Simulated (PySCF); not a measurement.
# C₄H₁₁BO: runs on many settings

Aim: see how C₄H₁₁BO (`CCBOCC`) answers to the choice of functional, basis, grid and SCF options, and what happens with inputs that are wrong on purpose.

Programs: PySCF 2.14.0, with density-fitted response routines of our own. Each step states its level of theory. These are calculated values for one molecule in the gas phase, unless marked as measured. Atoms are numbered from 0 throughout.

## (1) The starting structure

17 atoms, charge 0, multiplicity 1; geometry from: GFN2-xTB.

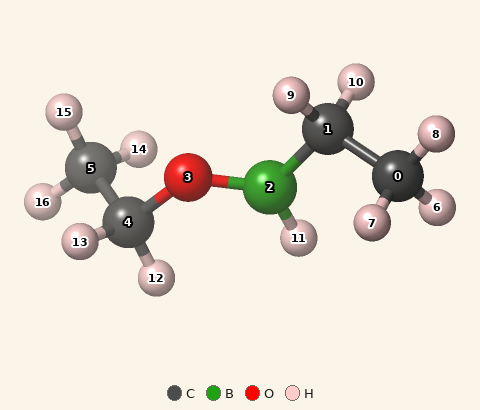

The starting geometry (carbon dark grey, boron green, oxygen red, hydrogen pink), atoms numbered; sticks join atoms by distance.

## (2) Shielding tensors: PBE0/pcSseg-1

Job settings and geometry (Å):

```
{"job": {"kind": "nmr", "xc": "PBE0", "basis": "pcSseg-1"}, "charge": 0, "multiplicity": 1}
C     -2.987319     0.139744    -0.214014
C     -1.755334    -0.491337     0.441171
B     -0.382412    -0.027441    -0.218908
O      0.601855     0.329618     0.597095
C      1.887493     0.729595     0.181090
C      2.900483    -0.379864     0.440868
H     -3.028642    -0.113516    -1.270973
H     -2.949605     1.223431    -0.126463
H     -3.903527    -0.209561     0.258964
H     -1.765786    -0.269742     1.509248
H     -1.840187    -1.577941     0.349507
H     -0.251101     0.003071    -1.396994
H      1.880161     0.989421    -0.885647
H      2.149771     1.622197     0.760665
H      2.643940    -1.259951    -0.144021
H      2.896778    -0.649391     1.493860
H      3.896435    -0.046305     0.163025
```

With the program's defaults for keys left out, this is: GIAO PBE0/pcSseg-1 NMR shielding, non-relativistic, gas phase.

The run is started by

```
> OMP_NUM_THREADS=1 python probes_run.py task.json out
```

One launch serves the whole session: the jobs run in the order shown.

Log:

```text
coarse grid: 13336 points
cycle   1  E = -258.6862687196  dE =  4.455e-01  |g| = 6.328e-01  |ddm| = 3.312e+00
cycle   2  E = -258.6047036676  dE =  8.157e-02  |g| = 9.225e-01  |ddm| = 1.294e+00
cycle   3  E = -258.7685345456  dE = -1.638e-01  |g| = 1.235e-01  |ddm| = 8.469e-01
cycle   4  E = -258.7714480652  dE = -2.914e-03  |g| = 3.284e-02  |ddm| = 1.010e-01
cycle   5  E = -258.7716929804  dE = -2.449e-04  |g| = 5.466e-03  |ddm| = 2.737e-02
cycle   6  E = -258.7716997348  dE = -6.754e-06  |g| = 1.591e-03  |ddm| = 5.762e-03
final grid: 126344 points
cycle   7  E = -258.8165983759  dE = -3.348e-05  |g| = 1.189e-02  |ddm| = 2.356e-02
cycle   8  E = -258.8165681687  dE =  3.021e-05  |g| = 1.758e-02  |ddm| = 1.818e-02
cycle   9  E = -258.8166270891  dE = -5.892e-05  |g| = 1.795e-03  |ddm| = 1.146e-02
cycle  10  E = -258.8166277865  dE = -6.974e-07  |g| = 1.578e-04  |ddm| = 1.588e-03
cycle  11  E = -258.8166277916  dE = -5.069e-09  |g| = 4.758e-05  |ddm| = 1.555e-04
cycle  12  E = -258.8166277922  dE = -5.901e-10  |g| = 1.302e-05  |ddm| = 5.931e-05
converged SCF energy = -258.8166277922

GIAO shielding tensors (ppm)
atom      isotropic    diamagn.    paramagn.     s11        s22        s33       span
  0 C      176.599     245.797     -69.198    169.597    174.246    185.955     16.357
  1 C      167.977     253.661     -85.684    156.085    168.597    179.247     23.162
  2 B       51.220     196.238    -145.018     13.590     51.835     88.236     74.646
  3 O      114.184     398.031    -283.847    -73.104     95.181    320.474    393.577
  4 C      114.754     242.839    -128.085     83.924     94.054    166.284     82.360
  5 C      165.344     247.632     -82.288    146.979    163.763    185.290     38.311
  6 H       30.560      29.617       0.943     26.500     28.550     36.629     10.130
  7 H       30.991      29.976       1.016     26.578     29.363     37.034     10.456
  8 H       30.481      27.606       2.875     25.880     28.189     37.375     11.495
  9 H       30.787      33.707      -2.919     26.421     30.699     35.242      8.821
 10 H       31.033      32.690      -1.657     26.647     30.110     36.343      9.696
 11 H       26.381      33.504      -7.124     24.718     25.695     28.729      4.011
 12 H       27.533      30.566      -3.033     23.603     28.107     30.890      7.287
 13 H       27.199      29.170      -1.970     22.881     27.175     31.542      8.661
 14 H       30.555      30.466       0.089     27.099     29.292     35.274      8.175
 15 H       30.029      29.130       0.899     26.672     28.290     35.124      8.452
 16 H       30.664      27.034       3.630     26.990     27.542     37.458     10.468
```

Run time: 13 s. Hardware: 1 thread of Arm Neoverse V2, shared host; peak memory 0.72 GiB.

Shifts follow as δ = σ(reference) − σ, with reference shieldings (ppm) from runs at the same level and on the same kind of geometry: 1H TMS 31.72, 13C TMS 186.9, 17O H2O 336.1, 11B BF3·OEt2 100.1. The references are single molecules in the gas phase, so shifts against H2O, NH3, PH3, H3PO4 or CFCl3 are not on the usual liquid scales and can be off by tens of ppm. Atoms listed in one row are averaged.

| atoms | environment | σ (ppm) | δ (ppm) | δ scaled to CDCl3 |
| --- | --- | --- | --- | --- |
| C4 | sp3 CH2 bonded to O | 114.8 | 72.2 | 68.5 |
| C5 | methyl carbon | 165.3 | 21.6 | 19.1 |
| C1 | sp3 CH2 bonded to B | 168.0 | 18.9 | 16.6 |
| C0 | methyl carbon | 176.6 | 10.3 | 8.2 |
| H11 | hydrogen on a boron bonded to C, O | 26.38 | 5.34 | – |
| H12, H13 | hydrogen on an sp3 CH2 bonded to O | 27.37 | 4.35 | 4.21 |
| H14, H15, H16 | hydrogen on a methyl carbon | 30.42 | 1.30 | 1.33 |
| H6, H7, H8 | hydrogen on a methyl carbon | 30.68 | 1.04 | 1.09 |
| H9, H10 | hydrogen on an sp3 CH2 bonded to B | 30.91 | 0.81 | 0.87 |
| B2 | boron bonded to C, O, H | 51.2 | 48.8 | – |
| O3 | oxygen bonded to C, B | 114.2 | 221.9 | – |

The scaled column applies a straight-line fit of computed shieldings to shifts measured in CDCl3 (root-mean-square error 0.16 ppm for H, 1.9 ppm for C).

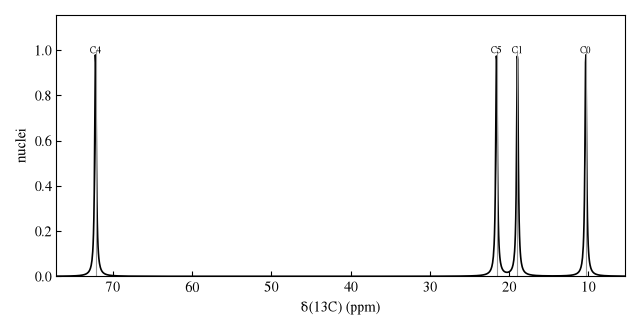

13C lines at the computed shifts, without couplings. Lines are broadened to a width of 0.25 ppm (Lorentzian).

The run also stored atomic charges by several schemes (e):

```
atoms  Mulliken    IAO  Hirshfeld  ESP fit
   C0     -0.30  -0.40      -0.12    -0.24
   C1     -0.47  -0.41      -0.15     0.05
   B2      0.44   0.26       0.19     0.39
   O3     -0.46  -0.35      -0.15    -0.51
   C4      0.03  -0.04       0.02     0.43
   C5     -0.30  -0.43      -0.12    -0.44
```

ESP fit charges:

C0 -0.24; C1 0.05; B2 0.39; O3 -0.51; C4 0.43; C5 -0.44; H6 0.04; H7 0.06; H8 0.06; H9 -0.01; H10 -0.01; H11 -0.14; H12 -0.03; H13 0.00; H14 0.12; H15 0.13; H16 0.10

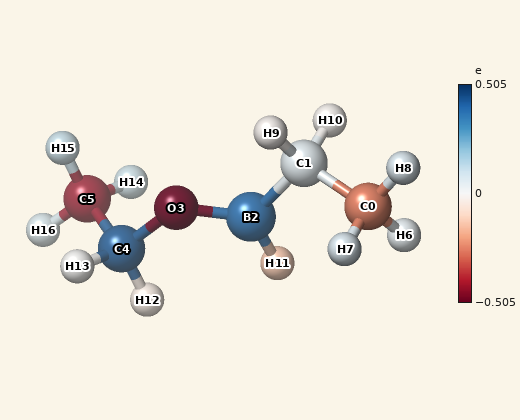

ESP fit charges, as colours on the atoms.

Mayer bond orders: C0–C1 1.06, C1–B2 0.97, B2–O3 1.29, O3–C4 0.86, C4–C5 1.06.

## (3) Ultraviolet spectrum: PBE0/def2-SVPD

The job, as its differences from that of step 2:

```diff
@@ -1,2 +1,2 @@
-{"job": {"kind": "nmr", "xc": "PBE0", "basis": "pcSseg-1"}, "charge": 0, "multiplicity": 1}
+{"job": {"kind": "uv", "xc": "PBE0", "basis": "def2-SVPD", "nstates": 6, "ntriplets": 2}, "charge": 0, "multiplicity": 1}
 C     -2.987319     0.139744    -0.214014
```

Level: TDDFT PBE0/def2-SVPD, vertical, gas phase, core orbitals frozen in the response.

Log:

```text
coarse grid: 13336 points
cycle   1  E = -258.5475275886  dE =  3.932e-01  |g| = 6.055e-01  |ddm| = 5.321e+00
cycle   2  E = -258.4657517266  dE =  8.178e-02  |g| = 8.951e-01  |ddm| = 1.499e+00
cycle   3  E = -258.6264590209  dE = -1.607e-01  |g| = 1.183e-01  |ddm| = 7.925e-01
cycle   4  E = -258.6292382062  dE = -2.779e-03  |g| = 3.288e-02  |ddm| = 1.571e-01
cycle   5  E = -258.6294943571  dE = -2.562e-04  |g| = 5.230e-03  |ddm| = 4.307e-02
cycle   6  E = -258.6295008123  dE = -6.455e-06  |g| = 1.530e-03  |ddm| = 1.167e-02
final grid: 126344 points
cycle   7  E = -258.6735798963  dE = -3.777e-05  |g| = 1.096e-02  |ddm| = 1.000e-01
cycle   8  E = -258.6735538324  dE =  2.606e-05  |g| = 1.602e-02  |ddm| = 2.650e-02
cycle   9  E = -258.6736058876  dE = -5.206e-05  |g| = 1.719e-03  |ddm| = 1.456e-02
cycle  10  E = -258.6736065536  dE = -6.660e-07  |g| = 1.781e-04  |ddm| = 1.861e-03
cycle  11  E = -258.6736065601  dE = -6.519e-09  |g| = 4.737e-05  |ddm| = 3.953e-04
cycle  12  E = -258.6736065607  dE = -6.105e-10  |g| = 1.393e-05  |ddm| = 1.237e-04
converged SCF energy = -258.6736065607

Static polarisability (au): isotropic 69.393, principal 59.805 63.014 85.359

Singlet excitations
state   eV       nm        f      main configurations
  1   6.3186    196.2   0.00127   H->L 0.97
  2   7.6525    162.0   0.00315   H->L+1 0.93
  3   7.8159    158.6   0.00539   H-2->L 0.94
  4   7.9537    155.9   0.15181   H-1->L 0.86, H-3->L 0.10
  5   8.1239    152.6   0.01400   H->L+2 0.87
  6   8.2062    151.1   0.09645   H-3->L 0.85, H-1->L 0.09

Triplet excitations (Tamm-Dancoff, eV): 5.7877 6.8118
```

Run time: 22 s. Hardware: 1 thread of Arm Neoverse V2, shared host; peak memory 0.85 GiB.

The orbitals next to the gap, with their largest atomic shares:

```csv
orbital,eV,atoms
HOMO−3,-9.41,"C1 24 %, C0 23 %, H9 11 %"
HOMO−2,-9.28,"O3 26 %, C4 17 %, H12 10 %"
HOMO−1,-8.96,"O3 38 %, C4 13 %, C5 12 %"
HOMO,-7.97,"C1 24 %, B2 23 %, O3 20 %"
LUMO,0.09,"B2 38 %, O3 21 %, H11 11 %"
LUMO+1,0.68,"B2 34 %, C5 16 %, C4 9 %"
LUMO+2,1.18,"C0 16 %, B2 12 %, C5 9 %"
```

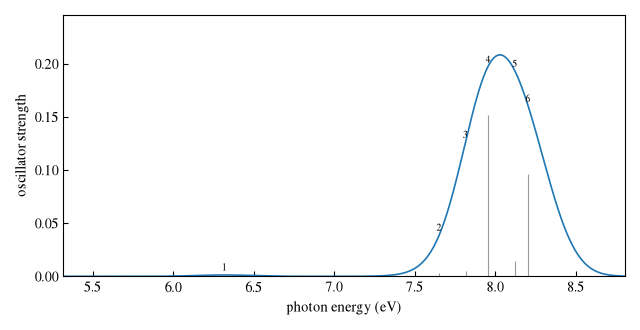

Absorption spectrum from the 6 singlet states computed; above the last one it falls off for lack of states. Lines are broadened to a width of 0.40 eV (Gaussian).

Ground-state properties from the same run:

```csv
property,computed
dipole moment (D),1.40
polarisability (Å³),10.28
HOMO–LUMO gap (eV),8.06
−ε(HOMO) (eV),7.97
```

## (4) TDDFT and polarisability: PBE0/STO-3G

The job, as its differences from that of step 3:

```diff
@@ -1,2 +1,2 @@
-{"job": {"kind": "uv", "xc": "PBE0", "basis": "def2-SVPD", "nstates": 6, "ntriplets": 2}, "charge": 0, "multiplicity": 1}
+{"job": {"kind": "uv", "xc": "PBE0", "basis": "STO-3G", "nstates": 3, "ntriplets": 0, "tda": false, "grid": 0, "scf": {"max_cycle": 86}}, "charge": -1, "multiplicity": 1}
 C     -2.987319     0.139744    -0.214014
```

Level: PBE0/STO-3G.

Log:

```text
RuntimeError: Electron number 49 and spin 0 are not consistent
Note mol.spin = 2S = Nalpha - Nbeta, not 2S+1
```

Wall time 0.02 s (1 thread of Arm Neoverse V2, shared host).

Diagnosis: Charge and multiplicity don't fit the number of electrons: an even count needs an odd multiplicity, and the reverse. The remedy is to mend the charge or the multiplicity.

## (5) Shielding tensors: HCTH407/def2-SVPD

The job, as its differences from that of step 4:

```diff
@@ -1,2 +1,2 @@
-{"job": {"kind": "uv", "xc": "PBE0", "basis": "STO-3G", "nstates": 3, "ntriplets": 0, "tda": false, "grid": 0, "scf": {"max_cycle": 86}}, "charge": -1, "multiplicity": 1}
+{"job": {"kind": "nmr", "xc": "HCTH407", "basis": "def2-SVPD", "pop": false, "scf": {"damp": 0.2, "conv": 1e-08}}, "charge": 0, "multiplicity": 1}
 C     -2.987319     0.139744    -0.214014
```

Level: GIAO HCTH407/def2-SVPD NMR shielding, non-relativistic, gas phase.

Log:

```text
damping 0.20 in the first 6 cycles
final grid: 126344 points
cycle   1  E = -258.8425841594  dE =  2.402e-01  |g| = 7.861e-01  |ddm| = 5.664e+00
cycle   2  E = -258.7415411481  dE =  1.010e-01  |g| = 1.074e+00  |ddm| = 1.867e+00
cycle   3  E = -258.5958487382  dE =  1.457e-01  |g| = 1.404e+00  |ddm| = 2.106e+00
cycle   4  E = -257.5795537248  dE =  1.016e+00  |g| = 2.466e+00  |ddm| = 4.005e+00
cycle   5  E = -257.1395325762  dE =  4.400e-01  |g| = 2.982e+00  |ddm| = 4.844e+00
cycle   6  E = -246.2353896817  dE =  1.090e+01  |g| = 4.551e+00  |ddm| = 8.899e+01
cycle   7  E = -164.1176974197  dE =  8.212e+01  |g| = 1.798e+01  |ddm| = 9.262e+01
cycle   8  E = -223.5073233543  dE = -5.939e+01  |g| = 1.089e+01  |ddm| = 4.306e+01
cycle   9  E = -248.5073957299  dE = -2.500e+01  |g| = 6.228e+00  |ddm| = 1.215e+01
cycle  10  E = -247.2482719745  dE =  1.259e+00  |g| = 5.615e+00  |ddm| = 7.701e+00
cycle  11  E = -257.0055689029  dE = -9.757e+00  |g| = 2.968e+00  |ddm| = 6.001e+00
cycle  12  E = -258.4938569360  dE = -1.488e+00  |g| = 1.400e+00  |ddm| = 2.922e+00
cycle  13  E = -258.7105948863  dE = -2.167e-01  |g| = 1.167e+00  |ddm| = 1.762e+00
cycle  14  E = -258.9753072502  dE = -2.647e-01  |g| = 2.563e-01  |ddm| = 1.120e+00
cycle  15  E = -258.9857219745  dE = -1.041e-02  |g| = 1.609e-01  |ddm| = 5.009e-01
cycle  16  E = -258.9922535044  dE = -6.532e-03  |g| = 3.653e-02  |ddm| = 2.185e-01
cycle  17  E = -258.9925942865  dE = -3.408e-04  |g| = 5.610e-03  |ddm| = 4.738e-02
cycle  18  E = -258.9926032841  dE = -8.998e-06  |g| = 9.161e-04  |ddm| = 1.156e-02
cycle  19  E = -258.9926034956  dE = -2.115e-07  |g| = 2.340e-04  |ddm| = 2.140e-03
cycle  20  E = -258.9926035101  dE = -1.452e-08  |g| = 7.023e-05  |ddm| = 6.186e-04
cycle  21  E = -258.9926035115  dE = -1.370e-09  |g| = 2.052e-05  |ddm| = 1.804e-04
converged SCF energy = -258.9926035115

GIAO shielding tensors (ppm)
atom      isotropic    diamagn.    paramagn.     s11        s22        s33       span
  0 C      180.792     256.659     -75.867    174.704    177.802    189.870     15.166
  1 C      172.733     270.953     -98.220    163.405    172.113    182.681     19.276
  2 B       60.931     229.367    -168.436     26.633     63.879     92.282     65.649
  3 O      135.162     396.114    -260.952    -24.376    113.770    316.092    340.468
  4 C      121.110     250.287    -129.178     90.756    101.560    171.012     80.256
  5 C      171.544     253.818     -82.274    156.234    169.661    188.736     32.502
  6 H       30.621      31.355      -0.733     26.875     28.720     36.270      9.395
  7 H       31.070      32.491      -1.421     26.968     29.532     36.711      9.743
  8 H       30.553      22.109       8.444     26.300     28.452     36.905     10.605
  9 H       30.821      37.974      -7.153     26.819     30.839     34.805      7.987
 10 H       30.987      37.967      -6.980     26.839     30.312     35.811      8.972
 11 H       26.222      35.100      -8.879     24.479     25.798     28.389      3.910
 12 H       27.530      35.328      -7.797     23.616     28.250     30.725      7.109
 13 H       27.285      32.427      -5.142     23.173     27.403     31.279      8.105
 14 H       30.717      33.870      -3.153     27.473     29.532     35.147      7.674
 15 H       30.258      30.032       0.226     27.177     28.684     34.912      7.735
 16 H       30.674      20.506      10.168     27.210     27.842     36.969      9.759
```

It took 39 s on 1 thread of Arm Neoverse V2, shared host; peak memory 0.66 GiB.

This run: δ C4 69.1, C5 18.7, C1 17.5, C0 9.4, H11 5.64, H12 4.46 ppm (means over like atoms).

(Continued in part 2 of 2.)
